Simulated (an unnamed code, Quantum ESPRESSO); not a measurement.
# In2Se2, 2 layers, AA' stacking against a metal electrode: the electrode's level over the Fermi level at a withheld member of a series

Method. Quantum ESPRESSO 7.5, PBE, GBRV ultrasoft. The slab is relaxed neutral under PBE-D3(BJ), then held. ESM with bc3: vacuum below and a metal electrode about 6 Å above the top atoms. Fermi-Dirac smearing of 0.004 Ry and a dense mesh. Charges are set per cell from the starting area. The series steps the charge of the slab (positive: electrons removed).

```
charge of the slab  electrode's level over the Fermi level (eV)
     1 ×10¹³ e/cm²                                        6.486
     2 ×10¹³ e/cm²                                        7.475
     3 ×10¹³ e/cm²                                        8.444
   4.5 ×10¹³ e/cm²                                        9.884
     7 ×10¹³ e/cm²                                       12.274
     8 ×10¹³ e/cm²                                       13.231
```

To predict: What is the electrode's level over the Fermi level at 6 ×10¹³ e/cm²?

**Worked estimate.** The rows at 4.5 ×10¹³ e/cm² and 7 ×10¹³ e/cm² give a slope of (12.274 − (9.884))/(7 − (4.5)) = 0.956, so a straight line gives 11.318 eV. A parabola through these and the row at 3 ×10¹³ e/cm² gives 11.320 eV.

**Check.** 11.319 eV. The line misses by −0.001 and the parabola by +0.001 eV. Both misses are under 5 % of the step from the nearer row.

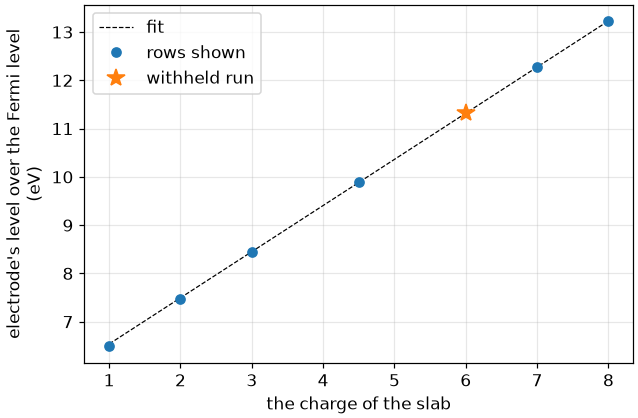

The rows shown, the fit and the withheld run.

**Limits.** Vacuum fills the gap; ions don't answer the charge; added electrons can spill towards the electrode at the most negative charges. Charges count on the starting cell, which the relaxation changed by some per cent. Members without a usable value, or on the other side of zero field or charge, are not listed.

Wall times in the study that this comes from, which may hold more runs than are used here (Quantum ESPRESSO's pw.x, SCF, PBE, InSe, 8 atoms, k-mesh 18×18×1, cutoff 40 Ry): 10 runs, 7.8 to 9.6 min each, on 4 MPI ranks of Arm Neoverse V1, shared host.

[Logs are printed without paths, hosts, clocks, repeated set-up lines and the standing remarks that a program may print on its own settings, such as how far it seeks lower states.]
